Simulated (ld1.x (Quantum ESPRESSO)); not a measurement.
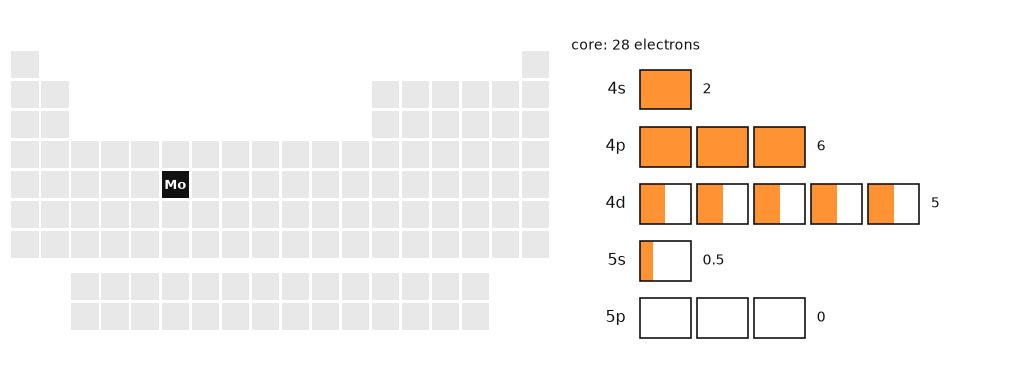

Left, the place of molybdenum in the periodic table; right, the valence shells of the reference configuration: a box for each of the 2l + 1 orbitals, shaded by the share of the shell that is filled, with the electron count at the right.

# Pseudopotential generation: Mo (part 1 of 2)

System: molybdenum (Mo, Z = 42), core [Ar] 3d10, reference valence 4s2 4p6 4d5 5s0.5 5p0 (an ion of charge +0.5), valence charge 14.
Method: TM potential, BLYP, scalar-relativistic, made with ld1.x (Quantum ESPRESSO) 7.5.

### Summary

- outcome: generated; the pseudo-atom misses its reference levels by up to 0.20 eV (5s, which has no pseudo-wave of its own)
- reference test: the pseudo-atom misses its own reference levels by up to 0.20 eV
- cutoffs needed: 55 Ry and 100 Ry (the cutoffs, on a coarse ladder, from which the occupation-weighted sum of valence levels, in a spherical-Bessel basis at the reference potential, stays within 10 and 1 mRy of its value at 400 Ry); ghost states and empty shells don't enter this sum
- ghost test: no ghost state below the valence levels in the s, p, d, f channels (spherical-Bessel basis up to 400 Ry, 20 bohr box)
- largest excitation error: -503 meV (all-electron minus pseudo) for 4s2 4p6 4d2 5s0 5p0, out of 7 test configurations
- range over which the phases arctan(r u′/u) at the test radius agree within 0.05 rad (a looser test near the poles than one of phase shifts): s: up to about -0.2 Ry; p: over the whole range computed; d: over the whole range computed
- hardware: 1 CPU thread, shared host
- wall time: 2.8 s

### Remarks

An excitation error of 503 meV in its own tests makes this a poorly transferable potential. Warnings of the program, in the generation or the tests: convergence not achieved.

### Input
```
 &input
   title='Mo', zed=42., rel=1, dft='BLYP', iswitch=3,
   config='[Kr] 4d5 5s0.5 5p0',
   nld=3, rlderiv=2.05, eminld=-7.0, emaxld=5.0, deld=0.02
 /
 &inputp
   pseudotype=2, tm=.true., lloc=-1, rcloc=1.62,
   nlcc=.true., new_core_ps=.true., rcore=1.25,
   file_pseudopw='Mo.UPF', file_wfcaegen='ae.wfc', file_wfcncgen='nc.wfc', file_beta='beta', file_chi='chi'
 /
3
4S  1  0   2.00   0.00  1.72  1.72  0.0
4P  2  1   6.00   0.00  1.46  1.46  0.0
4D  3  2   5.00   0.00  1.90  1.90  0.0
 &test
   configts(1)='4s2 4p6 4d5 5s0.5 5p0'
 /
```

### Input of the test run
```
 &input
   title='Mo', zed=42., rel=1, dft='BLYP', iswitch=2,
   config='[Kr] 4d5 5s0.5 5p0'
 /
 &test
   file_pseudo='Mo.UPF', nconf=8,
   configts(1)='4s2 4p6 4d5 5s0.5 5p0',
   configts(2)='4s2 4p6 4d5 5s1 5p0',
   configts(3)='4s2 4p6 4d5 5s0 5p0',
   configts(4)='4s2 4p6 4d4 5s0 5p0',
   configts(5)='4s2 4p5 4d5 5s1 5p0',
   configts(6)='4s2 4p6 4d6 5s0 5p0',
   configts(7)='4s2 4p6 4d3 5s0 5p0',
   configts(8)='4s2 4p6 4d2 5s0 5p0'
 /
```

Run as:
```bash
ld1.x < Mo.in > Mo.out
```

### The program's output
```
     Program LD1 v.7.5
     --------------------------- All-electron run ----------------------------

     Mo
     scalar relativistic calculation

     atomic number is 42.00
     dft =BLYP   lsd =0 sic =0 latt =0  beta=0.20 tr2=1.0E-14
     Exchange-correlation= BLYP
                           (   1   3   1   3   0   0   0)
     mesh =1229 r(mesh) = 100.71859 a.u. xmin = -7.00 dx = 0.01250
     1 Ry =  13.60569312 eV, c = 137.03599908

     n l     nl                  e(Ry)          e(Ha)          e(eV)
     1 0     1S 1( 2.00)     -1457.4558      -728.7279    -19829.6965
     2 0     2S 1( 2.00)      -206.0397      -103.0199     -2803.3135
     2 1     2P 1( 6.00)      -184.2422       -92.1211     -2506.7433
     3 0     3S 1( 2.00)       -35.2398       -17.6199      -479.4624
     3 1     3P 1( 6.00)       -28.0990       -14.0495      -382.3061
     4 0     4S 1( 2.00)        -4.9611        -2.4806       -67.4996
     4 1     4P 1( 6.00)        -3.0590        -1.5295       -41.6196
     3 2     3D 1(10.00)       -16.4743        -8.2371      -224.1438
     4 2     4D 1( 5.00)        -0.5038        -0.2519        -6.8547
     5 0     5S 1( 0.50)        -0.5073        -0.2536        -6.9021
     5 1     5P 1( 0.00)        -0.2493        -0.1247        -3.3920

     final scf error:  1.9E-15 reached in  30 iterations

     Etot =   -8098.109962 Ry,   -4049.054981 Ha, -110180.399017 eV

     Ekin =    8350.247846 Ry,    4175.123923 Ha,  113610.909698 eV
     Encl =  -19505.538025 Ry,   -9752.769013 Ha, -265386.364572 eV
     Eh   =    3305.023909 Ry,    1652.511955 Ha,   44967.141073 eV
     Exc  =    -247.843692 Ry,    -123.921846 Ha,   -3372.085216 eV

     normalization and overlap integrals

     s(1S/1S) =  1.000000  <r> =   0.0352  <r2> =    0.0017  r(max) =   0.0229
     s(2S/2S) =  1.000000  <r> =   0.1537  <r2> =    0.0279  r(max) =   0.1303
     s(2P/2P) =  1.000000  <r> =   0.1339  <r2> =    0.0219  r(max) =   0.1041
     s(3S/3S) =  1.000000  <r> =   0.4290  <r2> =    0.2109  r(max) =   0.3819
     s(3P/3P) =  1.000000  <r> =   0.4307  <r2> =    0.2159  r(max) =   0.3771
     s(4S/4S) =  1.000000  <r> =   1.1067  <r2> =    1.3898  r(max) =   0.9874
     s(4P/4P) =  1.000000  <r> =   1.2375  <r2> =    1.7596  r(max) =   1.0643
     s(3D/3D) =  1.000000  <r> =   0.4154  <r2> =    0.2076  r(max) =   0.3206
     s(4D/4D) =  1.000000  <r> =   1.9551  <r2> =    4.7700  r(max) =   1.3838
     s(5S/5S) =  1.000000  <r> =   3.4126  <r2> =   13.2985  r(max) =   2.8572
     s(5P/5P) =  1.000000  <r> =   4.6086  <r2> =   24.5213  r(max) =   3.7615

     ------------------------ End of All-electron run ------------------------

     --------------------- Generating NC pseudopotential ---------------------

      Generating local potential from pseudized AE potential:
      Matching radius rcloc =   1.6200

      Local pseudo, rcloc= 1.628 Estimated cut-off energy=     9.35 Ry

      Computing core charge for nlcc:

       r > 1.25 : true rho core
      Core charge pseudized with two Bessel functions
      Integrated core pseudo-charge :   1.98

      Wfc   4S  rcut= 1.711  Using Troullier-Martins method

      Wfc   4P  rcut= 1.473  Using Troullier-Martins method

      Wfc   4D  rcut= 1.891  Using Troullier-Martins method

     ------------------- End of pseudopotential generation -------------------

     --------------------------- All-electron run ----------------------------

     Mo
     scalar relativistic calculation

     atomic number is 42.00
     dft =BLYP   lsd =0 sic =0 latt =0  beta=0.20 tr2=1.0E-14
     Exchange-correlation= BLYP
                           (   1   3   1   3   0   0   0)
     mesh =1229 r(mesh) = 100.71859 a.u. xmin = -7.00 dx = 0.01250
     1 Ry =  13.60569312 eV, c = 137.03599908

     n l     nl                  e(Ry)          e(Ha)          e(eV)
     1 0     1S 1( 2.00)     -1457.4558      -728.7279    -19829.6965
     2 0     2S 1( 2.00)      -206.0397      -103.0199     -2803.3135
     2 1     2P 1( 6.00)      -184.2422       -92.1211     -2506.7433
     3 0     3S 1( 2.00)       -35.2398       -17.6199      -479.4624
     3 1     3P 1( 6.00)       -28.0990       -14.0495      -382.3061
     4 0     4S 1( 2.00)        -4.9611        -2.4806       -67.4996
     4 1     4P 1( 6.00)        -3.0590        -1.5295       -41.6196
     3 2     3D 1(10.00)       -16.4743        -8.2371      -224.1438
     4 2     4D 1( 5.00)        -0.5038        -0.2519        -6.8547
     5 0     5S 1( 0.50)        -0.5073        -0.2536        -6.9021
     5 1     5P 1( 0.00)        -0.2493        -0.1247        -3.3920

     final scf error:  1.9E-15 reached in  30 iterations

     Etot =   -8098.109962 Ry,   -4049.054981 Ha, -110180.399017 eV

     Ekin =    8350.247846 Ry,    4175.123923 Ha,  113610.909698 eV
     Encl =  -19505.538025 Ry,   -9752.769013 Ha, -265386.364572 eV
     Eh   =    3305.023909 Ry,    1652.511955 Ha,   44967.141073 eV
     Exc  =    -247.843692 Ry,    -123.921846 Ha,   -3372.085216 eV

     normalization and overlap integrals

     s(1S/1S) =  1.000000  <r> =   0.0352  <r2> =    0.0017  r(max) =   0.0229
     s(2S/2S) =  1.000000  <r> =   0.1537  <r2> =    0.0279  r(max) =   0.1303
     s(2P/2P) =  1.000000  <r> =   0.1339  <r2> =    0.0219  r(max) =   0.1041
     s(3S/3S) =  1.000000  <r> =   0.4290  <r2> =    0.2109  r(max) =   0.3819
     s(3P/3P) =  1.000000  <r> =   0.4307  <r2> =    0.2159  r(max) =   0.3771
     s(4S/4S) =  1.000000  <r> =   1.1067  <r2> =    1.3898  r(max) =   0.9874
     s(4P/4P) =  1.000000  <r> =   1.2375  <r2> =    1.7596  r(max) =   1.0643
     s(3D/3D) =  1.000000  <r> =   0.4154  <r2> =    0.2076  r(max) =   0.3206
     s(4D/4D) =  1.000000  <r> =   1.9551  <r2> =    4.7700  r(max) =   1.3838
     s(5S/5S) =  1.000000  <r> =   3.4126  <r2> =   13.2985  r(max) =   2.8572
     s(5P/5P) =  1.000000  <r> =   4.6086  <r2> =   24.5213  r(max) =   3.7615

     ------------------------ End of All-electron run ------------------------

     Computing logarithmic derivative in   2.05156
     Message from routine run_pseudo:
     Warning: convergence not achieved
     Computing logarithmic derivative in   2.05156
     Computing the partial wave expansion
     R is outside the sphere for l=    0 j= 0.00
     R is outside the sphere for l=    1 j= 0.00
     R is outside the sphere for l=    2 j= 0.00

     ---------------------- Testing the pseudopotential ----------------------

     Mo
     scalar relativistic calculation

     atomic number is 42.00   valence charge is 14.00
     dft =BLYP   lsd =0 sic =0 latt =0  beta=0.20 tr2=1.0E-14
     mesh =1229 r(mesh) = 100.71859 xmin = -7.00 dx = 0.01250

     n l     nl             e AE (Ry)        e PS (Ry)    De AE-PS (Ry)
     1 0     4S   1( 2.00)       -4.96113       -4.96112       -0.00000
     2 1     4P   1( 6.00)       -3.05898       -3.05900        0.00002
     3 2     4D   1( 5.00)       -0.50381       -0.50381        0.00000
     2 0     5S   1( 0.50)       -0.50730       -0.52205        0.01475  !
     3 1     5P   1( 0.00)       -0.24931       -0.24889       -0.00042

     eps = 1.2E-12  iter =201

     Etot =   -8098.109962 Ry,   -4049.054981 Ha, -110180.399017 eV
     Etotps =  -138.289533 Ry,     -69.144767 Ha,   -1881.524949 eV

     Ekin =      44.023337 Ry,      22.011669 Ha,     598.968019 eV
     Encl =    -280.338806 Ry,    -140.169403 Ha,   -3814.203768 eV
     Ehrt =     109.144492 Ry,      54.572246 Ha,    1484.986470 eV
     Ecxc =     -18.274548 Ry,      -9.137274 Ha,    -248.637889 eV
     (Ecc =      -2.028421 Ry,      -1.014211 Ha,     -27.598080 eV)
     Epseu=       7.155991 Ry,       3.577996 Ha,      97.362220 eV

     ---------------------- End of pseudopotential test ----------------------
```

### Output of the test run (extracts)
```
     ---------------------- Testing the pseudopotential ----------------------

     Mo
     scalar relativistic calculation

     atomic number is 42.00   valence charge is 14.00
     dft =BLYP   lsd =0 sic =0 latt =0  beta=0.20 tr2=1.0E-14
     mesh =1229 r(mesh) = 100.71859 xmin = -7.00 dx = 0.01250

     n l     nl             e AE (Ry)        e PS (Ry)    De AE-PS (Ry)
     1 0     4S   1( 2.00)       -4.96113       -4.96112       -0.00000
     2 1     4P   1( 6.00)       -3.05898       -3.05900        0.00002
     3 2     4D   1( 5.00)       -0.50381       -0.50381        0.00000
     2 0     5S   1( 0.50)       -0.50730       -0.52205        0.01475  !
     3 1     5P   1( 0.00)       -0.24931       -0.24889       -0.00042

     eps = 5.6E-12  iter =201

     Etot =   -8098.109962 Ry,   -4049.054981 Ha, -110180.399018 eV
     Etotps =  -138.289533 Ry,     -69.144767 Ha,   -1881.524949 eV

     Ekin =      44.023337 Ry,      22.011669 Ha,     598.968019 eV
     Encl =    -280.338806 Ry,    -140.169403 Ha,   -3814.203768 eV
     Ehrt =     109.144492 Ry,      54.572246 Ha,    1484.986470 eV
     Ecxc =     -18.274548 Ry,      -9.137274 Ha,    -248.637889 eV
     (Ecc =      -2.028421 Ry,      -1.014211 Ha,     -27.598080 eV)
     Epseu=       7.155991 Ry,       3.577996 Ha,      97.362220 eV

     ---------------------- End of pseudopotential test ----------------------

     ---------------------- Testing the pseudopotential ----------------------

     Mo
     scalar relativistic calculation

     atomic number is 42.00   valence charge is 14.00
     dft =BLYP   lsd =0 sic =0 latt =0  beta=0.20 tr2=1.0E-14
     mesh =1229 r(mesh) = 100.71859 xmin = -7.00 dx = 0.01250

     n l     nl             e AE (Ry)        e PS (Ry)    De AE-PS (Ry)
     1 0     4S   1( 2.00)       -4.72186       -4.71434       -0.00753  !
     2 1     4P   1( 6.00)       -2.81856       -2.81204       -0.00652  !
     3 2     4D   1( 5.00)       -0.26707       -0.26175       -0.00532  !
     2 0     5S   1( 1.00)       -0.29782       -0.30597        0.00815  !
     3 1     5P   1( 0.00)       -0.07465       -0.07020       -0.00445

     eps = 1.3E-15  iter = 74

     Etot =   -8098.310490 Ry,   -4049.155245 Ha, -110183.127341 eV
     Etotps =  -138.495778 Ry,     -69.247889 Ha,   -1884.331048 eV
     dEtot_ae =      -0.200528 Ry
     dEtot_ps =      -0.206244 Ry,   Delta E=       0.005716 Ry

     Ekin =      43.876346 Ry,      21.938173 Ha,     596.968103 eV
     Encl =    -283.774811 Ry,    -141.887405 Ha,   -3860.952991 eV
     Ehrt =     112.521192 Ry,      56.260596 Ha,    1530.928809 eV
     Ecxc =     -18.422457 Ry,      -9.211229 Ha,    -250.650297 eV
     (Ecc =      -2.028421 Ry,      -1.014211 Ha,     -27.598080 eV)
     Epseu=       7.303952 Ry,       3.651976 Ha,      99.375329 eV

     ---------------------- End of pseudopotential test ----------------------

     ---------------------- Testing the pseudopotential ----------------------

     Mo
     scalar relativistic calculation

     atomic number is 42.00   valence charge is 14.00
     dft =BLYP   lsd =0 sic =0 latt =0  beta=0.20 tr2=1.0E-14
     mesh =1229 r(mesh) = 100.71859 xmin = -7.00 dx = 0.01250

     n l     nl             e AE (Ry)        e PS (Ry)    De AE-PS (Ry)
     1 0     4S   1( 2.00)       -5.22487       -5.23381        0.00894  !
     2 1     4P   1( 6.00)       -3.32361       -3.33128        0.00768  !
     3 2     4D   1( 5.00)       -0.76207       -0.76824        0.00616  !
     2 0     5S   1( 0.00)       -0.73196       -0.75467        0.02271  !
     3 1     5P   1( 0.00)       -0.44276       -0.44849        0.00573  !

     eps = 4.1E-13  iter =201

     Etot =   -8097.800764 Ry,   -4048.900382 Ha, -110176.192166 eV
     Etotps =  -137.970976 Ry,     -68.985488 Ha,   -1877.190759 eV
     dEtot_ae =       0.309198 Ry
     dEtot_ps =       0.318557 Ry,   Delta E=      -0.009359 Ry

     Ekin =      44.143365 Ry,      22.071682 Ha,     600.601077 eV
     Encl =    -276.530474 Ry,    -138.265237 Ha,   -3762.388772 eV
     Ehrt =     105.555019 Ry,      52.777509 Ha,    1436.149194 eV
     Ecxc =     -18.111249 Ry,      -9.055624 Ha,    -246.416092 eV
     (Ecc =      -2.028421 Ry,      -1.014211 Ha,     -27.598080 eV)
     Epseu=       6.972363 Ry,       3.486182 Ha,      94.863835 eV

     ---------------------- End of pseudopotential test ----------------------
```

(Continued in part 2.)
